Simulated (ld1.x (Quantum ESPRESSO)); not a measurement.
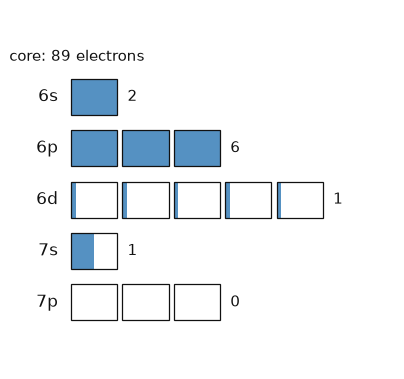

The valence shells of the reference configuration: a box for each of the 2l + 1 orbitals, shaded by the share of the shell that is filled, with the electron count at the right.

Fm: pseudopotential generation (part 1 of 2)

System: fermium (Fm, Z = 100), core [Xe] 4f14 5d10 5f11, reference valence 6s2 6p6 6d1 7s1 7p0 (an ion of charge +1), valence charge 11.
Method: RRKJ potential, PBE, fully relativistic, made with ld1.x (Quantum ESPRESSO) 7.5.

### Input
```
 &input
   title='Fm', zed=100., rel=2, dft='PBE', iswitch=3,
   config='[Rn] 5f11 6d1 7s1 7p0', rel_dist='average',
   nld=5, rlderiv=3.90, eminld=-7.0, emaxld=5.0, deld=0.02
 /
 &inputp
   pseudotype=2, tm=.false., lloc=2,
   nlcc=.true., new_core_ps=.true., rcore=1.60,
   file_pseudopw='Fm.UPF', file_wfcaegen='ae.wfc', file_wfcncgen='nc.wfc', file_beta='beta', file_chi='chi'
 /
3
6S  1  0   2.00   0.00  2.00  2.00  0.0
6P  2  1   6.00   0.00  2.15  2.15  0.0
6D  3  2   1.00   0.00  3.60  3.60  0.0
 &test
   configts(1)='6s2 6p6 6d1 7s1 7p0'
 /
```

### Input of the test run
```
 &input
   title='Fm', zed=100., rel=2, dft='PBE', iswitch=2,
   config='[Rn] 5f11 6d1 7s1 7p0', rel_dist='average'
 /
 &test
   file_pseudo='Fm.UPF', nconf=8,
   configts(1)='6s2 6p6 6d1 7s1 7p0',
   configts(2)='6s2 6p6 6d1 7s2 7p0',
   configts(3)='6s2 6p6 6d1 7s0 7p0',
   configts(4)='6s2 6p6 6d0 7s0 7p0',
   configts(5)='6s2 6p6 6d2 7s1 7p0',
   configts(6)='6s2 6p6 6d1.5 7s1.5 7p0',
   configts(7)='6s2 6p6 6d0 7s2 7p0',
   configts(8)='6s2 6p6 6d1 7s0 7p2'
 /
```

Hardware: 1 CPU thread, shared host.

Command:
```bash
ld1.x < Fm.in > Fm.out
```

### Output
```
     Program LD1 v.7.5
     --------------------------- All-electron run ----------------------------

     Fm
     dirac relativistic calculation

     atomic number is100.00
     dft =PBE   lsd =0 sic =0 latt =0  beta=0.20 tr2=1.0E-14
     Exchange-correlation= PBE
                           (   1   4   3   4   0   0   0)
     mesh =1297 r(mesh) =  98.97129 a.u. xmin = -7.00 dx = 0.01250
     1 Ry =  13.60569312 eV, c = 137.03599908

     n l j   nl                  e(Ry)          e(Ha)          e(eV)
     Spin orbit split results
     1 0 0.5 1S 1( 2.00)    -10479.3945     -5239.6972   -142579.4252
     2 0 0.5 2S 1( 2.00)     -2022.5081     -1011.2541    -27517.6251
     2 1 0.5 2P 1( 2.00)     -1954.0070      -977.0035    -26585.6192
     2 1 1.5 2P 1( 4.00)     -1523.5740      -761.7870    -20729.2803
     3 0 0.5 3S 1( 2.00)      -524.2300      -262.1150     -7132.5130
     3 1 0.5 3P 1( 2.00)      -493.3521      -246.6760     -6712.3970
     3 1 1.5 3P 1( 4.00)      -391.9981      -195.9990     -5333.4055
     4 0 0.5 4S 1( 2.00)      -140.3772       -70.1886     -1909.9295
     4 1 0.5 4P 1( 2.00)      -126.1812       -63.0906     -1716.7833
     4 1 1.5 4P 1( 4.00)       -98.6656       -49.3328     -1342.4145
     3 2 1.5 3D 1( 4.00)      -345.2934      -172.6467     -4697.9567
     3 2 2.5 3D 1( 6.00)      -325.8627      -162.9314     -4433.5881
     5 0 0.5 5S 1( 2.00)       -32.8834       -16.4417      -447.4016
     5 1 0.5 5P 1( 2.00)       -27.0523       -13.5262      -368.0659
     5 1 1.5 5P 1( 4.00)       -19.9233        -9.9616      -271.0702
     4 2 1.5 4D 1( 4.00)       -76.7860       -38.3930     -1044.7270
     4 2 2.5 4D 1( 6.00)       -71.9121       -35.9560      -978.4137
     6 0 0.5 6S 1( 2.00)        -5.1872        -2.5936       -70.5756
     5 2 1.5 5D 1( 4.00)       -11.5171        -5.7585      -156.6976
     5 2 2.5 5D 1( 6.00)       -10.4624        -5.2312      -142.3479
     4 3 2.5 4F 1( 6.00)       -43.0827       -21.5414      -586.1706
     4 3 3.5 4F 1( 8.00)       -41.7290       -20.8645      -567.7522
     6 1 0.5 6P 1( 2.00)        -3.4391        -1.7195       -46.7909
     6 1 1.5 6P 1( 4.00)        -2.3099        -1.1549       -31.4278
     5 3 2.5 5F 1( 4.71)        -1.2738        -0.6369       -17.3311
     5 3 3.5 5F 1( 6.29)        -1.1221        -0.5610       -15.2667
     6 2 1.5 6D 1( 0.40)        -0.5940        -0.2970        -8.0813
     6 2 2.5 6D 1( 0.60)        -0.5369        -0.2685        -7.3050
     7 0 0.5 7S 1( 1.00)        -0.7710        -0.3855       -10.4895
     7 1 0.5 7P 1( 0.00)        -0.4851        -0.2425        -6.5998
     7 1 1.5 7P 1( 0.00)        -0.3912        -0.1956        -5.3223
     Averaged results
     1 0     1S 1( 2.00)    -10479.3945     -5239.6972   -142579.4252
     2 0     2S 1( 2.00)     -2022.5081     -1011.2541    -27517.6251
     2 1     2P 1( 6.00)     -1667.0517      -833.5258    -22681.3933
     3 0     3S 1( 2.00)      -524.2300      -262.1150     -7132.5130
     3 1     3P 1( 6.00)      -425.7827      -212.8914     -5793.0693
     4 0     4S 1( 2.00)      -140.3772       -70.1886     -1909.9295
     4 1     4P 1( 6.00)      -107.8375       -53.9188     -1467.2041
     3 2     3D 1(10.00)      -333.6350      -166.8175     -4539.3355
     5 0     5S 1( 2.00)       -32.8834       -16.4417      -447.4016
     5 1     5P 1( 6.00)       -22.2996       -11.1498      -303.4021
     4 2     4D 1(10.00)       -73.8617       -36.9308     -1004.9390
     6 0     6S 1( 2.00)        -5.1872        -2.5936       -70.5756
     5 2     5D 1(10.00)       -10.8843        -5.4421      -148.0878
     4 3     4F 1(14.00)       -42.3092       -21.1546      -575.6458
     6 1     6P 1( 6.00)        -2.6863        -1.3431       -36.5488
     5 3     5F 1(11.00)        -1.1871        -0.5936       -16.1515
     6 2     6D 1( 1.00)        -0.5597        -0.2799        -7.6155
     7 0     7S 1( 1.00)        -0.7710        -0.3855       -10.4895
     7 1     7P 1( 0.00)        -0.4225        -0.2112        -5.7481

     final scf error:  3.5E-16 reached in  30 iterations

     Etot =  -69845.404563 Ry,  -34922.702281 Ha, -950295.140534 eV

     Ekin =   90597.370352 Ry,   45298.685176 Ha, 1232640.018766 eV
     Encl = -184958.975596 Ry,  -92479.487798 Ha,-2516495.062303 eV
     Eh   =   25638.481754 Ry,   12819.240877 Ha,  348829.314888 eV
     Exc  =   -1122.281074 Ry,    -561.140537 Ha,  -15269.411885 eV

     normalization and overlap integrals

     s(1S/1S) =  1.000000  <r> =   0.0120  <r2> =    0.0002  r(max) =   0.0069
     s(2S/2S) =  1.000000  <r> =   0.0494  <r2> =    0.0030  r(max) =   0.0421
     s(2P/2P) =  1.000000  <r> =   0.0395  <r2> =    0.0020  r(max) =   0.0300
     s(2P/2P) =  1.000000  <r> =   0.0509  <r2> =    0.0032  r(max) =   0.0396
     s(3S/3S) =  1.000000  <r> =   0.1292  <r2> =    0.0193  r(max) =   0.1203
     s(3P/3P) =  1.000000  <r> =   0.1208  <r2> =    0.0172  r(max) =   0.1116
     s(3P/3P) =  1.000000  <r> =   0.1412  <r2> =    0.0232  r(max) =   0.1313
     s(4S/4S) =  1.000000  <r> =   0.2788  <r2> =    0.0879  r(max) =   0.2678
     s(4P/4P) =  1.000000  <r> =   0.2759  <r2> =    0.0869  r(max) =   0.2611
     s(4P/4P) =  1.000000  <r> =   0.3148  <r2> =    0.1126  r(max) =   0.2996
     s(3D/3D) =  1.000000  <r> =   0.1211  <r2> =    0.0172  r(max) =   0.0997
     s(3D/3D) =  1.000000  <r> =   0.1270  <r2> =    0.0188  r(max) =   0.1049
     s(5S/5S) =  1.000000  <r> =   0.5666  <r2> =    0.3592  r(max) =   0.5460
     s(5P/5P) =  1.000000  <r> =   0.5840  <r2> =    0.3833  r(max) =   0.5528
     s(5P/5P) =  1.000000  <r> =   0.6653  <r2> =    0.4971  r(max) =   0.6265
     s(4D/4D) =  1.000000  <r> =   0.3084  <r2> =    0.1096  r(max) =   0.2850
     s(4D/4D) =  1.000000  <r> =   0.3195  <r2> =    0.1174  r(max) =   0.2959
     s(6S/6S) =  1.000000  <r> =   1.2427  <r2> =    1.7268  r(max) =   1.1415
     s(5D/5D) =  1.000000  <r> =   0.7268  <r2> =    0.5999  r(max) =   0.6669
     s(5D/5D) =  1.000000  <r> =   0.7544  <r2> =    0.6464  r(max) =   0.6923
     s(4F/4F) =  1.000000  <r> =   0.3022  <r2> =    0.1062  r(max) =   0.2484
     s(4F/4F) =  1.000000  <r> =   0.3075  <r2> =    0.1098  r(max) =   0.2515
     s(6P/6P) =  1.000000  <r> =   1.3815  <r2> =    2.1490  r(max) =   1.2304
     s(6P/6P) =  1.000000  <r> =   1.6525  <r2> =    3.0833  r(max) =   1.4475
     s(5F/5F) =  1.000000  <r> =   1.0600  <r2> =    1.3720  r(max) =   0.8145
     s(5F/5F) =  1.000000  <r> =   1.0963  <r2> =    1.4773  r(max) =   0.8248
     s(6D/6D) =  1.000000  <r> =   2.6597  <r2> =    8.3780  r(max) =   2.0034
     s(6D/6D) =  1.000000  <r> =   2.8520  <r2> =    9.6392  r(max) =   2.1594
     s(7S/7S) =  1.000000  <r> =   3.3584  <r2> =   12.6691  r(max) =   2.9149
     s(7P/7P) =  1.000000  <r> =   4.1817  <r2> =   19.7237  r(max) =   3.6050
     s(7P/7P) =  1.000000  <r> =   4.9013  <r2> =   26.9775  r(max) =   4.2945

     ------------------------ End of All-electron run ------------------------

     --------------------- Generating NC pseudopotential ---------------------

      Generating local pot.: lloc=2, j= 1.50, matching radius rcloc =   3.6000

      Generating local pot.: lloc=2, j= 2.50, matching radius rcloc =   3.6000

      Computing core charge for nlcc:

       r > 1.62 : true rho core
      Core charge pseudized with two Bessel functions
      Integrated core pseudo-charge :  14.06

     Fully relativistic calculation: |psi|^2

     Wfc 6S LC norm =  0.99958530 SC norm =  0.00041470 missing  0.00000000

     Wfc 6P LC norm =  0.99966748 SC norm =  0.00033252 missing  0.00000000

     Wfc 6P LC norm =  0.99977019 SC norm =  0.00022977 missing  0.00000004

      Wfc   6S  rcut= 2.003  Estimated cut-off energy=       33.90 Ry
      This function has    0 nodes for 0 < r <    2.003

      Wfc   6P  rcut= 2.159  Estimated cut-off energy=       39.71 Ry
      This function has    0 nodes for 0 < r <    2.159

      Wfc   6P  rcut= 2.159  Estimated cut-off energy=       38.94 Ry
      This function has    0 nodes for 0 < r <    2.159

     ------------------- End of pseudopotential generation -------------------

     --------------------------- All-electron run ----------------------------

     Fm
     dirac relativistic calculation

     atomic number is100.00
     dft =PBE   lsd =0 sic =0 latt =0  beta=0.20 tr2=1.0E-14
     Exchange-correlation= PBE
                           (   1   4   3   4   0   0   0)
     mesh =1297 r(mesh) =  98.97129 a.u. xmin = -7.00 dx = 0.01250
     1 Ry =  13.60569312 eV, c = 137.03599908

     n l j   nl                  e(Ry)          e(Ha)          e(eV)
     Spin orbit split results
     1 0 0.5 1S 1( 2.00)    -10479.3945     -5239.6972   -142579.4252
     2 0 0.5 2S 1( 2.00)     -2022.5081     -1011.2541    -27517.6251
     2 1 0.5 2P 1( 2.00)     -1954.0070      -977.0035    -26585.6192
     2 1 1.5 2P 1( 4.00)     -1523.5740      -761.7870    -20729.2803
     3 0 0.5 3S 1( 2.00)      -524.2300      -262.1150     -7132.5130
     3 1 0.5 3P 1( 2.00)      -493.3521      -246.6760     -6712.3970
     3 1 1.5 3P 1( 4.00)      -391.9981      -195.9990     -5333.4055
     4 0 0.5 4S 1( 2.00)      -140.3772       -70.1886     -1909.9295
     4 1 0.5 4P 1( 2.00)      -126.1812       -63.0906     -1716.7833
     4 1 1.5 4P 1( 4.00)       -98.6656       -49.3328     -1342.4145
     3 2 1.5 3D 1( 4.00)      -345.2934      -172.6467     -4697.9567
     3 2 2.5 3D 1( 6.00)      -325.8627      -162.9314     -4433.5881
     5 0 0.5 5S 1( 2.00)       -32.8834       -16.4417      -447.4016
     5 1 0.5 5P 1( 2.00)       -27.0523       -13.5262      -368.0659
     5 1 1.5 5P 1( 4.00)       -19.9233        -9.9616      -271.0702
     4 2 1.5 4D 1( 4.00)       -76.7860       -38.3930     -1044.7270
     4 2 2.5 4D 1( 6.00)       -71.9121       -35.9560      -978.4137
     6 0 0.5 6S 1( 2.00)        -5.1872        -2.5936       -70.5756
     5 2 1.5 5D 1( 4.00)       -11.5171        -5.7585      -156.6976
     5 2 2.5 5D 1( 6.00)       -10.4624        -5.2312      -142.3479
     4 3 2.5 4F 1( 6.00)       -43.0827       -21.5414      -586.1706
     4 3 3.5 4F 1( 8.00)       -41.7290       -20.8645      -567.7522
     6 1 0.5 6P 1( 2.00)        -3.4391        -1.7195       -46.7909
     6 1 1.5 6P 1( 4.00)        -2.3099        -1.1549       -31.4278
     5 3 2.5 5F 1( 4.71)        -1.2738        -0.6369       -17.3311
     5 3 3.5 5F 1( 6.29)        -1.1221        -0.5610       -15.2667
     6 2 1.5 6D 1( 0.40)        -0.5940        -0.2970        -8.0813
     6 2 2.5 6D 1( 0.60)        -0.5369        -0.2685        -7.3050
     7 0 0.5 7S 1( 1.00)        -0.7710        -0.3855       -10.4895
     7 1 0.5 7P 1( 0.00)        -0.4851        -0.2425        -6.5998
     7 1 1.5 7P 1( 0.00)        -0.3912        -0.1956        -5.3223
     Averaged results
     1 0     1S 1( 2.00)    -10479.3945     -5239.6972   -142579.4252
     2 0     2S 1( 2.00)     -2022.5081     -1011.2541    -27517.6251
     2 1     2P 1( 6.00)     -1667.0517      -833.5258    -22681.3933
     3 0     3S 1( 2.00)      -524.2300      -262.1150     -7132.5130
     3 1     3P 1( 6.00)      -425.7827      -212.8914     -5793.0693
     4 0     4S 1( 2.00)      -140.3772       -70.1886     -1909.9295
     4 1     4P 1( 6.00)      -107.8375       -53.9188     -1467.2041
     3 2     3D 1(10.00)      -333.6350      -166.8175     -4539.3355
     5 0     5S 1( 2.00)       -32.8834       -16.4417      -447.4016
     5 1     5P 1( 6.00)       -22.2996       -11.1498      -303.4021
     4 2     4D 1(10.00)       -73.8617       -36.9308     -1004.9390
     6 0     6S 1( 2.00)        -5.1872        -2.5936       -70.5756
     5 2     5D 1(10.00)       -10.8843        -5.4421      -148.0878
     4 3     4F 1(14.00)       -42.3092       -21.1546      -575.6458
     6 1     6P 1( 6.00)        -2.6863        -1.3431       -36.5488
     5 3     5F 1(11.00)        -1.1871        -0.5936       -16.1515
     6 2     6D 1( 1.00)        -0.5597        -0.2799        -7.6155
     7 0     7S 1( 1.00)        -0.7710        -0.3855       -10.4895
     7 1     7P 1( 0.00)        -0.4225        -0.2112        -5.7481

     final scf error:  3.5E-16 reached in  30 iterations

     Etot =  -69845.404563 Ry,  -34922.702281 Ha, -950295.140534 eV

     Ekin =   90597.370352 Ry,   45298.685176 Ha, 1232640.018766 eV
     Encl = -184958.975596 Ry,  -92479.487798 Ha,-2516495.062303 eV
     Eh   =   25638.481754 Ry,   12819.240877 Ha,  348829.314888 eV
     Exc  =   -1122.281074 Ry,    -561.140537 Ha,  -15269.411885 eV

     normalization and overlap integrals

     s(1S/1S) =  1.000000  <r> =   0.0120  <r2> =    0.0002  r(max) =   0.0069
     s(2S/2S) =  1.000000  <r> =   0.0494  <r2> =    0.0030  r(max) =   0.0421
     s(2P/2P) =  1.000000  <r> =   0.0395  <r2> =    0.0020  r(max) =   0.0300
     s(2P/2P) =  1.000000  <r> =   0.0509  <r2> =    0.0032  r(max) =   0.0396
     s(3S/3S) =  1.000000  <r> =   0.1292  <r2> =    0.0193  r(max) =   0.1203
     s(3P/3P) =  1.000000  <r> =   0.1208  <r2> =    0.0172  r(max) =   0.1116
     s(3P/3P) =  1.000000  <r> =   0.1412  <r2> =    0.0232  r(max) =   0.1313
     s(4S/4S) =  1.000000  <r> =   0.2788  <r2> =    0.0879  r(max) =   0.2678
     s(4P/4P) =  1.000000  <r> =   0.2759  <r2> =    0.0869  r(max) =   0.2611
     s(4P/4P) =  1.000000  <r> =   0.3148  <r2> =    0.1126  r(max) =   0.2996
     s(3D/3D) =  1.000000  <r> =   0.1211  <r2> =    0.0172  r(max) =   0.0997
     s(3D/3D) =  1.000000  <r> =   0.1270  <r2> =    0.0188  r(max) =   0.1049
     s(5S/5S) =  1.000000  <r> =   0.5666  <r2> =    0.3592  r(max) =   0.5460
     s(5P/5P) =  1.000000  <r> =   0.5840  <r2> =    0.3833  r(max) =   0.5528
     s(5P/5P) =  1.000000  <r> =   0.6653  <r2> =    0.4971  r(max) =   0.6265
     s(4D/4D) =  1.000000  <r> =   0.3084  <r2> =    0.1096  r(max) =   0.2850
     s(4D/4D) =  1.000000  <r> =   0.3195  <r2> =    0.1174  r(max) =   0.2959
     s(6S/6S) =  1.000000  <r> =   1.2427  <r2> =    1.7268  r(max) =   1.1415
     s(5D/5D) =  1.000000  <r> =   0.7268  <r2> =    0.5999  r(max) =   0.6669
     s(5D/5D) =  1.000000  <r> =   0.7544  <r2> =    0.6464  r(max) =   0.6923
     s(4F/4F) =  1.000000  <r> =   0.3022  <r2> =    0.1062  r(max) =   0.2484
     s(4F/4F) =  1.000000  <r> =   0.3075  <r2> =    0.1098  r(max) =   0.2515
     s(6P/6P) =  1.000000  <r> =   1.3815  <r2> =    2.1490  r(max) =   1.2304
     s(6P/6P) =  1.000000  <r> =   1.6525  <r2> =    3.0833  r(max) =   1.4475
     s(5F/5F) =  1.000000  <r> =   1.0600  <r2> =    1.3720  r(max) =   0.8145
     s(5F/5F) =  1.000000  <r> =   1.0963  <r2> =    1.4773  r(max) =   0.8248
     s(6D/6D) =  1.000000  <r> =   2.6597  <r2> =    8.3780  r(max) =   2.0034
     s(6D/6D) =  1.000000  <r> =   2.8520  <r2> =    9.6392  r(max) =   2.1594
     s(7S/7S) =  1.000000  <r> =   3.3584  <r2> =   12.6691  r(max) =   2.9149
     s(7P/7P) =  1.000000  <r> =   4.1817  <r2> =   19.7237  r(max) =   3.6050
     s(7P/7P) =  1.000000  <r> =   4.9013  <r2> =   26.9775  r(max) =   4.2945

     ------------------------ End of All-electron run ------------------------

     Computing logarithmic derivative in   3.91024
     Message from routine compute phi:
     negative determinant

      ld=  -0.147472 f2ae -0.244473 faenor  0.494312

       Warning: n=1, l=0 expected 0 nodes, found 1
       Setting wfc to zero for this iteration
       (This warning will only be printed once per wavefunction)

     Computing logarithmic derivative in   3.91024
     Computing the partial wave expansion
     R is outside the sphere for l=    0 j= 0.50
     R is outside the sphere for l=    1 j= 0.50
     R is outside the sphere for l=    1 j= 1.50
       no projector for channel:   2
       no projector for channel:   2

     ---------------------- Testing the pseudopotential ----------------------

     Fm
     dirac relativistic calculation

     atomic number is100.00   valence charge is 11.00
     dft =PBE   lsd =0 sic =0 latt =0  beta=0.20 tr2=1.0E-14
     mesh =1297 r(mesh) =  98.97129 xmin = -7.00 dx = 0.01250

     n l  j  nl             e AE (Ry)       e PS (Ry)    De AE-PS (Ry)
     1 0 0.5 6S   1( 2.00)       -5.18721       -5.18721        0.00000
     2 1 0.5 6P   1( 2.00)       -3.43907       -3.43907        0.00000
     2 1 1.5 6P   1( 4.00)       -2.30990       -2.30990        0.00000
     3 2 1.5 6D   1( 0.40)       -0.59396       -0.55824       -0.03572  !
     3 2 2.5 6D   1( 0.60)       -0.53691       -0.55824        0.02133  !
     2 0 0.5 7S   1( 1.00)       -0.77097       -0.86623        0.09526  !
     3 1 0.5 7P   1( 0.00)       -0.48508       -0.49107        0.00599  !
     3 1 1.5 7P   1( 0.00)       -0.39118       -0.39468        0.00350

     eps = 8.6E-15  iter = 10

     Etot =  -69845.404563 Ry,  -34922.702281 Ha, -950295.140534 eV
     Etotps =  -100.436749 Ry,     -50.218375 Ha,   -1366.511589 eV

     Ekin =      20.110253 Ry,      10.055127 Ha,     273.613936 eV
     Encl =    -129.342566 Ry,     -64.671283 Ha,   -1759.795266 eV
     Ehrt =      52.793278 Ry,      26.396639 Ha,     718.289145 eV
     Ecxc =     -35.088461 Ry,     -17.544231 Ha,    -477.402834 eV
     (Ecc =     -21.015067 Ry,     -10.507534 Ha,    -285.924558 eV)
     Epseu=      -8.909254 Ry,      -4.454627 Ha,    -121.216569 eV

     ---------------------- End of pseudopotential test ----------------------
```

### Output of the test run (extracts)
```
     ---------------------- Testing the pseudopotential ----------------------

     Fm
     dirac relativistic calculation

     atomic number is100.00   valence charge is 11.00
     dft =PBE   lsd =0 sic =0 latt =0  beta=0.20 tr2=1.0E-14
     mesh =1297 r(mesh) =  98.97129 xmin = -7.00 dx = 0.01250

     n l  j  nl             e AE (Ry)       e PS (Ry)    De AE-PS (Ry)
     1 0 0.5 6S   1( 2.00)       -5.18721       -5.18721        0.00000
     2 1 0.5 6P   1( 2.00)       -3.43907       -3.43907       -0.00000
     2 1 1.5 6P   1( 4.00)       -2.30990       -2.30990       -0.00000
     3 2 1.5 6D   1( 0.40)       -0.59396       -0.55824       -0.03572  !
     3 2 2.5 6D   1( 0.60)       -0.53691       -0.55824        0.02133  !
     2 0 0.5 7S   1( 1.00)       -0.77097       -0.86623        0.09526  !
     3 1 0.5 7P   1( 0.00)       -0.48508       -0.49107        0.00599  !
     3 1 1.5 7P   1( 0.00)       -0.39118       -0.39468        0.00350

     eps = 1.5E-15  iter = 14

     Etot =  -69845.404563 Ry,  -34922.702281 Ha, -950295.140533 eV
     Etotps =  -100.436748 Ry,     -50.218374 Ha,   -1366.511568 eV

     Ekin =      20.110254 Ry,      10.055127 Ha,     273.613951 eV
     Encl =    -129.342566 Ry,     -64.671283 Ha,   -1759.795255 eV
     Ehrt =      52.793278 Ry,      26.396639 Ha,     718.289136 eV
     Ecxc =     -35.088461 Ry,     -17.544230 Ha,    -477.402832 eV
     (Ecc =     -21.015067 Ry,     -10.507534 Ha,    -285.924558 eV)
     Epseu=      -8.909253 Ry,      -4.454627 Ha,    -121.216568 eV

     ---------------------- End of pseudopotential test ----------------------
```

(Continued in part 2.) Outcome of the run: generated; no spin-orbit splitting in 6d; the pseudo-atom misses its reference levels by up to 1.30 eV (7s, which has no pseudo-wave of its own); ld1.x warns of wrong node counts.

Timing: the run behind this took 2.5 s (wall time) on one thread (processor not recorded).
